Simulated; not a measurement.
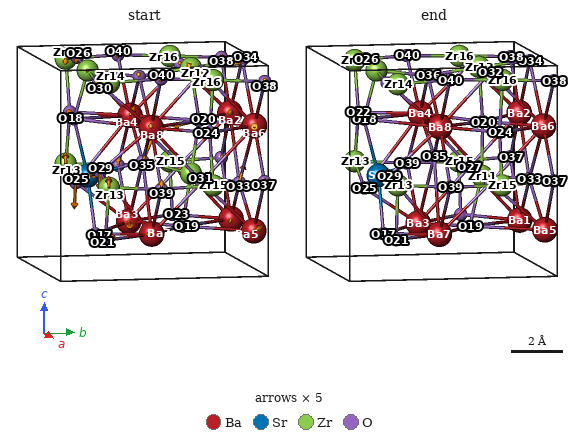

The structure of a defect cell of composition Ba₈SrZr₇O₂₄ before (left) and after (right) a relaxation, at one scale. The orange arrows give the displacements, 5 times their true length.

A ball-and-stick model of the cell of the calculation (origin shifted), seen slightly off an axis.

The calculation used an electronic-structure code, DFT, HSE06, PAW, plane waves. (plane-wave cutoff 420 eV; k-point mesh 1 × 1 × 1; mesh shifted by (0.25, 0.25, 0.25); collinear spin; atoms relaxed in a fixed cell; force threshold 0.03 eV/Å; at most 80 steps)

Question: Summarise the run.

Answer: After 14 geometry steps the energy has fallen by 0.457 eV per cell of the calculation. Largest force component: 0.22 eV/Å at the start, 0.017 eV/Å at the end. The largest move is that of an O atom, 0.25 Å along [0 1 2]. Largest moves by element: O 0.25 Å, Sr 0.13 Å, Zr 0.11 Å, Ba 0.10 Å. The lattice vectors keep their values. Some distances before and after: Ba–O 3.389 → 3.668 Å, Ba–O 3.297 → 3.095 Å, Ba–O 3.413 → 3.613 Å, Ba–O 3.280 → 3.090 Å. Among the angles between lasting bonds that change: O–Zr–O 83.2° → 66.9°, O–Zr–O 176.5° → 161.0°, Sr–O–Zr 151.7° → 137.5°. The run took 64 s on 1 × NVIDIA GB200 with 8 threads of Arm Neoverse-V2, peak memory 2.6 GiB.

Limits of the set-up: the periodic images lie only 8.4 Å apart, so the values are limited by the cell's size.
